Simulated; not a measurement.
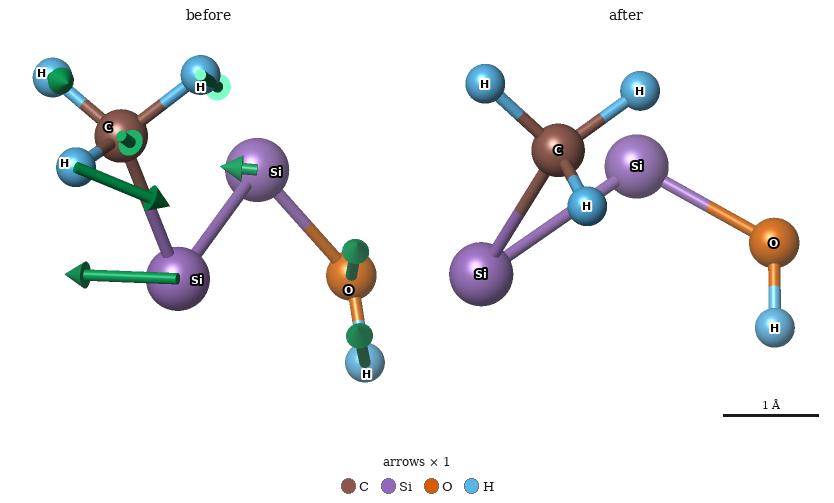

The structure of CH$_{4}$OSi$_{2}$ before (left) and after (right) a relaxation, at one scale. The green arrows give the displacements, at their true length.

The picture is a ball-and-stick view, seen from a free direction.

Level of theory: RKS PBE0-D4/def2-TZVP. Set-up: force threshold 0.005 eV/Å; at most 200 steps.

Describe what moved and what it gained.

Answer. The energy falls by 8.15 kcal/mol in 33 accepted moves (40 points after the start). The largest force component goes from 1.1 to 0.0022 eV/Å. The line search rejected the trial steps at points 7, 9, 17, 18, 20, 32, 39 of the run, counted from 0. The largest move after the best rigid fit is that of a Si atom, 1.31 Å. By element the largest moves are Si 1.31 Å, H 1.16 Å, O 0.93 Å, C 0.47 Å. Among the contacts that change: Si–Si 2.295 → 2.377 Å, C–H 1.090 → 1.109 Å, O–Si 1.648 → 1.666 Å, C–Si 1.930 → 1.944 Å. Among the angles between lasting bonds that change: C–Si–Si 98.8° → 74.2°, Si–C–H 111.3° → 122.3°, Si–O–H 129.0° → 119.7°. Among other motions, groups turn about Si–Si by about 70°, C–Si by about 60°.

Time and hardware: the PBE0-D4/def2-TZVP relaxation behind this (8 atoms in its input) took 52 s of wall time on 2 threads of AMD EPYC 9R45. Command: `dft run in.yaml --threads 2 --pin off --events-out ev --progress --plain --max-ram 4352MiB`. The host was shared, so the time is rough. The program was a development build.
